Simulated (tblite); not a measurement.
Run report: C2H10OP2Si2, molecular dynamics (part 1 of 2)

The run: molecular dynamics of C2H10OP2Si2. Method and program: GFN2-xTB Langevin dynamics, gas phase (tblite 0.8.0).

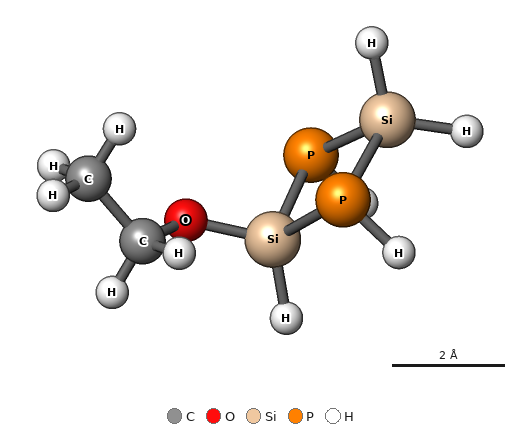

**Figure 1.** The starting structure (ball-and-stick view, seen at a tilt). Bond lengths as drawn: C–C 1.52 Å, C–H 1.09 to 1.10 Å, C–O 1.41 Å, H–P 1.38 Å, H–Si 1.46 to 1.47 Å, O–Si 1.61 Å and P–Si 2.25 to 2.27 Å.

### The input
```
{"job": {"kind": "md", "xc": "GFN2-xTB", "basis": "xTB", "temperature": 400, "steps": 2000, "every": 50}, "charge": 0, "multiplicity": 1}
C     -2.904641     0.529651     0.076323
C     -1.963438    -0.660527     0.146259
O     -0.783635    -0.373559    -0.561576
Si     0.706423    -0.825610    -0.157625
P      2.046844     0.588383    -1.279373
Si     2.669507     1.181605     0.817408
P      1.213077    -0.145351     1.944446
H     -2.441845     1.392040     0.549215
H     -3.116622     0.773332    -0.961298
H     -3.834897     0.297254     0.587101
H     -2.421701    -1.547122    -0.306396
H     -1.716327    -0.892599     1.189060
H      0.959710    -2.257032    -0.360145
H      3.045959    -0.350142    -1.453788
H      2.351621     2.585899     1.074482
H      4.066861     0.872419     1.122220
H      2.116107    -1.156611     2.213238
```

The first line tells a small driver script what to run in tblite; the rest is the geometry in Å.

Machine: 1 CPU thread, shared host.

Launch command:
```bash
OMP_NUM_THREADS=1 python <driver script> task.json out
```

### Output
```
t/fs     T/K      E/eV
    0.0   345.3   -598.32108
   25.0   230.7   -597.52417
   50.0   448.5   -597.65809
   75.0   426.5   -597.50245
  100.0   405.5   -597.58482
  125.0   408.7   -597.41675
  150.0   472.8   -597.25199
  175.0   412.5   -597.28435
  200.0   520.6   -597.35994
  225.0   495.9   -597.41567
  250.0   451.0   -597.55730
  275.0   555.4   -597.51647
  300.0   352.9   -597.37328
  325.0   488.4   -597.56436
  350.0   284.7   -597.05344
  375.0   534.4   -597.49693
  400.0   563.9   -597.57005
  425.0   462.7   -597.15322
  450.0   501.1   -597.32456
  475.0   632.6   -597.32945
  500.0   715.0   -597.00704
  525.0   734.3   -596.93319
  550.0   849.0   -597.31819
  575.0   580.4   -596.86888
  600.0   594.0   -596.94035
  625.0   593.9   -597.16085
  650.0   608.4   -597.01349
  675.0   606.6   -597.14583
  700.0   605.9   -597.38474
  725.0   473.7   -596.96135
  750.0   442.9   -597.13302
  775.0   400.6   -596.96935
  800.0   511.3   -597.09882
  825.0   582.7   -597.11058
  850.0   485.2   -596.88026
  875.0   454.4   -597.41352
  900.0   542.4   -597.39768
  925.0   430.9   -597.24729
  950.0   573.3   -597.51259
  975.0   574.8   -597.48796
 1000.0   465.8   -597.19802
```

### Trajectory as extended XYZ (Å, eV, eV/Å), 28 of the 41 frames kept, from step=0 to step=40
```
17
Properties=species:S:1:pos:R:3:forces:R:3 step=0 time_fs=0.0 energy=-598.32108 temperature=345.3
C    -2.9046    0.5297    0.0763   -0.0008  -0.0005  -0.0028
C    -1.9634   -0.6605    0.1463    0.0013  -0.0011  -0.0008
O    -0.7836   -0.3736   -0.5616   -0.0005   0.0002   0.0033
Si    0.7064   -0.8256   -0.1576    0.0015   0.0024  -0.0017
P     2.0468    0.5884   -1.2794    0.0034   0.0044   0.0046
Si    2.6695    1.1816    0.8174   -0.0035  -0.0019   0.0026
P     1.2131   -0.1454    1.9444   -0.0064  -0.0041  -0.0014
H    -2.4418    1.3920    0.5492   -0.0040  -0.0006  -0.0029
H    -3.1166    0.7733   -0.9613    0.0032  -0.0006  -0.0026
H    -3.8349    0.2973    0.5871    0.0021   0.0006   0.0050
H    -2.4217   -1.5471   -0.3064    0.0016   0.0008   0.0031
H    -1.7163   -0.8926    1.1891   -0.0028   0.0003   0.0003
H     0.9597   -2.2570   -0.3601   -0.0030  -0.0022   0.0029
H     3.0460   -0.3501   -1.4538   -0.0010  -0.0006  -0.0029
H     2.3516    2.5859    1.0745    0.0023   0.0002  -0.0019
H     4.0669    0.8724    1.1222    0.0045   0.0021  -0.0003
H     2.1161   -1.1566    2.2132    0.0021   0.0006  -0.0046
17
Properties=species:S:1:pos:R:3:forces:R:3 step=1 time_fs=25.0 energy=-597.52417 temperature=230.7
C    -2.8714    0.5239    0.1559   -1.0300  -2.3197  -2.3409
C    -1.8978   -0.6581    0.2111   -1.8637  -1.3503  -1.0756
O    -0.8174   -0.2994   -0.5022    2.6727   0.5648  -0.8929
Si    0.6937   -0.7911   -0.1707   -0.0206  -1.1545  -0.7091
P     2.0209    0.5694   -1.3284    0.9358   0.2165   0.4242
Si    2.7124    1.1450    0.8134    0.5710   0.3543  -0.4286
P     1.1642   -0.1534    1.9300    1.7492  -0.7610   0.5123
H    -2.3823    1.2491    0.7116    0.2843   1.7523   0.5735
H    -3.0138    0.7382   -0.9889    0.2928   0.0841   2.2546
H    -3.8388    0.2077    0.5675    0.3146   0.4111  -0.0488
H    -2.2661   -1.5818   -0.3334   -0.3800   0.6195   0.6486
H    -1.6161   -0.9821    1.1920   -0.0394   0.0227   0.9806
H     0.9970   -2.2637   -0.5463   -0.3346   0.8768   0.3890
H     3.1350   -0.2974   -1.4562   -0.6962   0.1563  -0.0076
H     2.4566    2.5671    1.0999   -0.1130  -0.0858  -0.0142
H     4.2582    1.0607    0.8949   -1.1144  -0.2552   0.0851
H     2.2248   -1.1685    2.2591   -1.2283   0.8682  -0.3503
17
Properties=species:S:1:pos:R:3:forces:R:3 step=3 time_fs=75.0 energy=-597.50245 temperature=426.5
C    -2.8964    0.6215    0.3212    2.0324   0.4703   0.4825
C    -1.9484   -0.5541    0.2649    0.9804  -0.0829  -1.1473
O    -0.8146   -0.2360   -0.5240    1.4730  -0.5249  -0.0726
Si    0.6920   -0.9020   -0.2747   -0.2136   0.0061  -1.9514
P     2.0130    0.7601   -1.2596   -0.6916   0.2443   0.3274
Si    2.6667    1.0857    0.8789    1.1960   0.0835  -0.7549
P     1.2536   -0.3232    1.8054    0.4026  -1.3629   1.3468
H    -2.3766    1.5671    0.6323   -0.4390  -1.0170  -0.0935
H    -3.2852    0.7607   -0.6314   -0.8440   0.4297  -1.5976
H    -3.6214    0.3124    0.9984   -1.4698   0.0512   1.1771
H    -2.3825   -1.4456   -0.2386   -0.1501   0.3765   0.6457
H    -1.5293   -0.7689    1.2272   -0.2924  -0.5045   0.9096
H     0.9317   -2.2831   -1.0513   -0.3283   1.1663   0.9653
H     3.1948    0.1763   -1.6244    0.0599  -0.5294  -0.0518
H     2.2917    2.3267    1.4867   -0.0176   0.7453   0.1298
H     4.1605    0.8593    0.9743   -0.7610   0.0223   0.1316
H     2.2859   -1.2552    2.2162   -0.9369   0.4260  -0.4468
17
Properties=species:S:1:pos:R:3:forces:R:3 step=4 time_fs=100.0 energy=-597.58482 temperature=405.5
C    -2.8675    0.6893    0.2755   -0.9163  -2.9051   0.7596
C    -1.9749   -0.5577    0.2744    1.2768  -0.8759  -2.0298
O    -0.7820   -0.3170   -0.5405   -2.4621   0.5104   0.2374
Si    0.6883   -0.8188   -0.3533    1.2667  -0.1777   0.8308
P     1.9859    0.8150   -1.2014    0.0239  -0.3347  -0.6998
Si    2.6824    1.1595    0.8706   -1.3478   0.5029   1.1014
P     1.2783   -0.4950    1.8455    0.8187  -0.2881  -0.4499
H    -2.3894    1.5928    0.5175    0.7874   0.8010   0.1551
H    -3.3177    0.7168   -0.7358   -0.2191   0.2841   1.0204
H    -3.5098    0.3698    1.1639   -0.1496   1.0319  -1.5281
H    -2.4725   -1.4604   -0.2568    0.3760   1.3508   0.8818
H    -1.5994   -0.9130    1.2361   -0.2386   0.3193   0.1577
H     0.8997   -2.1800   -0.8498    0.0685  -0.0282  -0.0344
H     2.9249   -0.1590   -1.4655    0.2211   0.1106  -0.1875
H     2.0869    2.5220    1.2778    0.3065  -0.8779  -0.1864
H     4.0666    1.2216    1.2555    0.4815  -0.2112  -0.0025
H     2.1414   -1.6391    1.9057   -0.2938   0.7877  -0.0257
17
Properties=species:S:1:pos:R:3:forces:R:3 step=6 time_fs=150.0 energy=-597.25199 temperature=472.8
C    -2.7148    0.6861    0.1055    1.5056  -0.3992   0.3937
C    -1.8578   -0.4960    0.4601    1.3616  -2.5301  -0.6276
O    -0.8203   -0.6565   -0.5262   -0.8496   0.7409   0.3528
Si    0.7522   -0.7067   -0.3123    0.1192  -2.1910  -0.4645
P     1.9439    0.9145   -1.2789    0.9024  -0.7186   0.1486
Si    2.3667    1.2070    0.9199    2.2310  -0.1249   0.1019
P     1.4295   -0.5835    1.8186   -0.9297  -0.2429   0.3873
H    -2.3193    1.5217    0.7159   -0.7444  -0.0807  -0.7832
H    -2.5051    0.7548   -0.9862   -0.7346   0.5875   0.8666
H    -3.6957    0.3445    0.3686   -0.6581   0.7585  -0.1698
H    -2.3544   -1.4665    0.3740   -0.8616   0.0050  -0.4508
H    -1.3799   -0.6943    1.4217    0.0614   1.3153   0.4519
H     1.0182   -2.1497   -0.8151    0.0877   1.0066   0.2200
H     3.0095   -0.0942   -1.2345   -0.6316   0.9344  -0.3560
H     1.8382    2.2717    1.6997   -0.4118   0.8036   0.2242
H     3.8772    1.0868    1.1652   -0.8783   0.2049  -0.1932
H     2.3863   -1.5392    1.6810    0.4308  -0.0694  -0.1018
17
Properties=species:S:1:pos:R:3:forces:R:3 step=7 time_fs=175.0 energy=-597.28435 temperature=412.5
C    -2.7074    0.6729    0.1110    3.1478   0.9381   2.3727
C    -1.8629   -0.5175    0.4829    1.8703  -0.5742  -0.9237
O    -0.8227   -0.6695   -0.4758    1.4738  -0.0006  -0.4608
Si    0.8125   -0.8600   -0.4247   -1.1154   1.6441   1.0817
P     1.9595    0.9794   -1.2001   -1.4666   0.3763   0.0139
Si    2.3680    1.3248    0.9570   -0.3017   0.0435   0.5016
P     1.3585   -0.6594    1.8015    0.6607   0.8518  -0.4498
H    -2.2505    1.5348    0.7283   -1.4433  -0.9467  -1.0125
H    -2.5501    0.8435   -0.9034   -0.0068   0.4615  -1.5811
H    -3.6362    0.3101    0.3310   -2.6610   0.3807   0.6163
H    -2.3430   -1.4504    0.4254   -1.4253  -1.2863  -0.3774
H    -1.4220   -0.5733    1.4560    0.3939   0.7998   0.9590
H     1.2589   -1.9855   -1.1193    0.2125  -1.3249  -0.6786
H     3.0386    0.3684   -1.6787    0.9909  -0.7291  -0.1740
H     1.5431    2.5456    1.1077   -0.0575  -0.2643   0.2830
H     3.7010    1.7423    1.4193   -0.0416  -0.3460  -0.0607
H     2.5858   -1.3238    1.7777   -0.2307  -0.0237  -0.1096
17
Properties=species:S:1:pos:R:3:forces:R:3 step=9 time_fs=225.0 energy=-597.41567 temperature=495.9
C    -2.6357    0.6176    0.0438   -1.5168  -1.6340  -0.0782
C    -1.7500   -0.6221    0.2123    0.1568  -0.2080   0.4638
O    -0.7104   -0.5318   -0.7158    0.4419  -0.2253  -0.5811
Si    0.8530   -0.8512   -0.4614   -0.4494   0.8005  -0.1635
P     1.9694    0.9935   -1.0119    1.3570   0.9101  -1.2151
Si    2.1804    1.3064    1.2023    2.1131   0.3894   0.1118
P     1.3343   -0.6466    1.6680   -0.3272  -1.5969   1.5708
H    -2.0307    1.4726    0.1533    0.4512   1.0169   0.8204
H    -2.9483    0.7010   -1.0371   -0.3193  -0.4843   1.2313
H    -3.4987    0.4954    0.8194    1.3809   0.6883  -1.6697
H    -2.2940   -1.5929    0.0360    0.3340   0.8587   0.2613
H    -1.2371   -0.6296    1.2200   -0.9073  -0.1371  -0.4715
H     1.3982   -1.9768   -1.0991    0.2150  -1.1902  -0.5437
H     3.3554    0.4890   -1.2413   -1.4813   0.2719   0.3687
H     1.5666    2.2815    2.0617   -0.4006   0.4752  -0.0073
H     3.6665    1.2608    1.6315   -0.9575   0.0955  -0.3212
H     2.5420   -1.2813    1.4561   -0.0904  -0.0308   0.2232
17
Properties=species:S:1:pos:R:3:forces:R:3 step=10 time_fs=250.0 energy=-597.55730 temperature=451.0
C    -2.5851    0.5955    0.0010   -0.0274   1.2249  -1.0078
C    -1.6916   -0.5956    0.1072    1.2538  -1.0571  -0.0863
O    -0.6291   -0.4239   -0.8254   -0.5920   0.0215   0.0493
Si    0.8934   -0.8279   -0.5736    0.8391  -0.7271   0.6456
P     1.9713    1.1022   -0.9876    1.0871  -0.3200  -0.0377
Si    2.1919    1.2505    1.3151   -1.4774   0.1759  -0.6748
P     1.2329   -0.7876    1.7658    1.0134   0.1380  -0.4683
H    -1.9679    1.5440    0.1115   -0.7632  -1.1276   0.1422
H    -2.9731    0.6383   -1.0760    0.0533  -0.0785   1.6546
H    -3.3538    0.5305    0.7845    0.1167   0.2670  -0.6700
H    -2.1923   -1.5673   -0.2156    0.3548   1.0183   0.8457
H    -1.1543   -0.6603    1.1193   -1.1993  -0.2250  -0.9026
H     1.1786   -2.2279   -1.0946   -0.0593   0.8092   0.1992
H     3.2135    0.5016   -1.2541   -0.3106   0.1172  -0.0583
H     1.0206    2.1825    1.2615    0.2541  -0.0279   0.6310
H     3.2484    1.8176    2.1495    0.1069  -0.1898  -0.1775
H     2.5332   -1.3551    1.7637   -0.6500  -0.0190  -0.0844
17
Properties=species:S:1:pos:R:3:forces:R:3 step=12 time_fs=300.0 energy=-597.37328 temperature=352.9
C    -2.4996    0.6992   -0.1866   -1.4193  -1.3672   2.3884
C    -1.6202   -0.5221   -0.1174    1.1435   0.2951  -0.4756
O    -0.4400   -0.3965   -0.9159   -0.7979   0.1643   0.0666
Si    1.0578   -0.7650   -0.4624   -0.3936   0.3699  -1.2772
P     2.0341    1.1852   -0.8963    1.7199  -0.0874   1.0229
Si    1.9264    1.1354    1.4027    1.0597   0.5808  -0.2390
P     1.0740   -0.9169    1.6982   -0.6561  -0.0437   1.2466
H    -1.9944    1.5426    0.1838    0.7510   1.0777   0.2435
H    -2.9097    0.8815   -1.1224   -0.5715   0.2315  -1.6157
H    -3.3544    0.5033    0.5620    0.9845   0.2705  -1.1241
H    -2.0885   -1.4160   -0.4929   -0.4929  -0.3806   0.2042
H    -1.2678   -0.6006    0.9118   -0.2469  -0.4874   0.2453
H     1.6608   -1.6791   -1.3680    0.1832  -0.9284  -0.3093
H     3.3732    0.5622   -0.6468   -1.1611   0.6512  -0.6776
H     1.1883    2.1653    2.1084   -0.0977   0.1417   0.0974
H     3.3890    0.9132    1.7846   -0.8279   0.4436   0.0616
H     2.3767   -1.2053    1.7604    0.8231  -0.9315   0.1420
17
Properties=species:S:1:pos:R:3:forces:R:3 step=13 time_fs=325.0 energy=-597.56436 temperature=488.4
C    -2.3628    0.7925   -0.2953   -0.6769  -1.1487  -0.3872
C    -1.6158   -0.5693   -0.1718   -0.2210   1.0075  -0.3689
O    -0.4614   -0.4479   -0.9405    0.5068   0.0810  -0.4995
Si    1.0690   -0.8122   -0.6198   -0.0158  -0.8292   1.0745
P     2.0210    1.2206   -0.7489    0.9854  -0.4791  -1.1260
Si    1.9679    1.1722    1.4958   -1.2255  -0.4729  -0.2585
P     1.0130   -0.9228    1.6944   -0.5947   0.7881  -0.1992
H    -1.7775    1.5401    0.2021    0.3804   0.4368  -0.2134
H    -2.5447    0.9982   -1.3886    0.3965  -0.0316   1.2464
H    -3.3376    0.7799    0.2169    0.3203  -0.2684  -0.2499
H    -2.1395   -1.3905   -0.6053   -0.9730  -0.5637  -0.3543
H    -1.3519   -0.8701    0.8412   -0.0383   0.3703   0.3334
H     1.5107   -2.2203   -0.9779   -0.1742   0.8503  -0.1994
H     3.3102    0.6970   -1.1837   -0.8110   0.5092   0.6702
H     1.0866    2.3208    1.8754    0.0917  -0.5202  -0.1063
H     3.1237    1.2626    2.2710    1.4410   0.1157   0.7465
H     1.9347   -1.8545    2.0672    0.6083   0.1550  -0.1085
17
Properties=species:S:1:pos:R:3:forces:R:3 step=15 time_fs=375.0 energy=-597.49693 temperature=534.4
C    -2.1701    0.9969   -0.3236   -0.5013  -0.1357   2.2563
C    -1.7886   -0.4316   -0.4186   -1.2104  -2.5987  -0.3083
O    -0.6099   -0.7406   -1.0268    2.8902  -0.0979  -0.6652
Si    1.0086   -0.7992   -0.6149   -1.4315   0.6485   0.1684
P     1.9813    1.2781   -0.6375    0.9006  -0.1991  -0.5244
Si    1.9941    1.1627    1.6252   -0.3154  -1.0619  -0.7316
P     1.1292   -0.9898    1.6325   -1.9352   0.6632   0.1811
H    -1.5016    1.5208    0.3821   -0.1035  -0.0490  -0.5784
H    -2.2401    1.4575   -1.2597    0.0990   0.7157  -1.1497
H    -3.1563    0.9573    0.1614    0.0949   0.4346  -0.2335
H    -2.5346   -1.0652   -0.9908    0.1077   0.9771  -0.1767
H    -1.8532   -0.9830    0.5208    0.3960   0.4761   0.9015
H     1.6251   -1.6682   -1.5947   -0.1340  -0.1618  -0.0063
H     3.3079    0.6881   -0.8628   -1.0663   0.5764   0.3505
H     1.3916    2.2041    2.4248   -0.2380   0.0929   0.0511
H     3.2367    0.6849    2.1105    1.2074   0.2648   0.4885
H     2.2558   -1.6602    1.8174    1.2399  -0.5451  -0.0233
17
Properties=species:S:1:pos:R:3:forces:R:3 step=16 time_fs=400.0 energy=-597.57005 temperature=563.9
C    -2.0588    1.0189   -0.2930    1.1711  -1.2182   0.6724
C    -1.8337   -0.5055   -0.5215    1.1166  -0.1596   1.0140
O    -0.6141   -0.9428   -1.1358   -0.8894   1.1671   0.0799
Si    0.8269   -0.6152   -0.5203    0.8920  -0.7352  -0.4956
P     1.9164    1.3412   -0.6779    0.2247   0.5112   0.7462
Si    2.1170    1.0735    1.6605    1.2063  -0.0831  -0.1695
P     1.2008   -1.0442    1.6424    0.3708   0.5723   0.6240
H    -1.2344    1.4500    0.3580   -0.7634  -0.4857  -1.0401
H    -2.1601    1.5134   -1.2344    0.2453   0.4158  -0.3949
H    -2.9727    1.1290    0.2614   -0.3951  -0.0034   0.1651
H    -2.5790   -1.0224   -1.0749   -0.9630   0.1579  -0.7665
H    -1.8030   -1.0328    0.4443   -0.2061   0.3736   0.2983
H     1.5609   -1.7410   -1.0994   -0.0570   0.0422  -0.4197
H     3.1785    0.8007   -0.9032   -0.2458  -0.1127  -0.0770
H     1.3847    2.1091    2.3331   -0.6621   0.3354   0.1880
H     3.5248    1.3527    2.3430   -1.0348  -0.5629  -0.8060
H     2.4266   -1.5021    1.1747   -0.0101  -0.2147   0.3815
17
Properties=species:S:1:pos:R:3:forces:R:3 step=18 time_fs=450.0 energy=-597.32456 temperature=501.1
C    -1.9119    0.8983   -0.0703   -2.3925   1.0700  -2.2201
C    -1.9525   -0.5194   -0.4703    1.9197  -2.7818  -0.4080
O    -0.6778   -0.9319   -1.0618   -0.3004   0.5915   0.6193
Si    0.8377   -0.6640   -0.5411    0.2962  -1.5154  -0.5437
P     1.6621    1.4442   -0.6500    1.2970   0.5710  -1.5935
Si    2.1876    1.0715    1.4306    0.7457  -0.1789   1.8641
P     1.4031   -1.0554    1.7333    0.1563   0.2598  -1.4592
H    -1.0465    1.1396    0.5077   -0.1120   0.2708   0.6290
H    -1.8959    1.4573   -1.0670    0.4330  -0.2370   1.2723
H    -2.9605    1.1047    0.2900    1.4114   0.2380   0.4889
H    -2.6191   -0.7694   -1.3041   -0.3656   0.2633   0.4594
H    -2.0641   -1.2724    0.3641   -0.3142   0.8870  -0.4933
H     1.4469   -1.6153   -1.5803   -0.2675   0.6449   0.7780
H     3.0367    1.3653   -1.2998   -1.6138  -0.2549   0.7043
H     1.3871    2.0237    2.1783   -0.4045   0.2022   0.1988
H     3.4416    1.1078    2.2525   -0.1565   0.0004  -0.6729
H     2.6187   -1.5450    1.2114   -0.3323  -0.0310   0.3766
17
Properties=species:S:1:pos:R:3:forces:R:3 step=19 time_fs=475.0 energy=-597.32945 temperature=632.6
C    -2.0245    0.9804   -0.0475   -2.5352  -1.7258  -0.1090
C    -1.8718   -0.4582   -0.4843   -0.0701  -2.1125   0.8654
O    -0.6208   -0.9152   -0.8931    1.2848  -0.0081  -0.3571
Si    0.9404   -0.8245   -0.4757   -0.5659   1.0282  -2.4207
P     1.4904    1.4732   -0.7142   -0.0761  -1.1518   0.0822
Si    2.2407    1.0642    1.4813    1.0911   0.9744  -1.0114
P     1.4259   -0.9930    1.5957   -0.6973   0.1710   2.6626
H    -1.4983    1.1064    0.8579    0.2883   0.4523   0.9113
H    -1.7170    1.6189   -0.7930    0.8985   1.4925  -1.4728
H    -3.1532    1.0898    0.0330    1.3320   0.1964   0.4410
H    -2.4902   -0.7847   -1.3604   -0.1264   0.5309   0.9134
H    -2.0518   -1.1154    0.4456   -0.5668   0.6590  -1.1304
H     1.6099   -1.9550   -1.1585   -0.3244   0.4005  -0.1035
H     2.5371    1.2296   -1.6291   -0.0445   0.1635   0.6896
H     1.5095    1.9188    2.4332    0.1765  -0.0692  -0.1416
H     3.7555    1.3548    1.3527   -1.0184  -0.3598   0.4044
H     2.5984   -1.6148    1.5634    0.9539  -0.6416  -0.2234
```

Timing: the tblite run behind this (17 atoms in its input) took 79 s of wall time on one thread (processor not recorded).
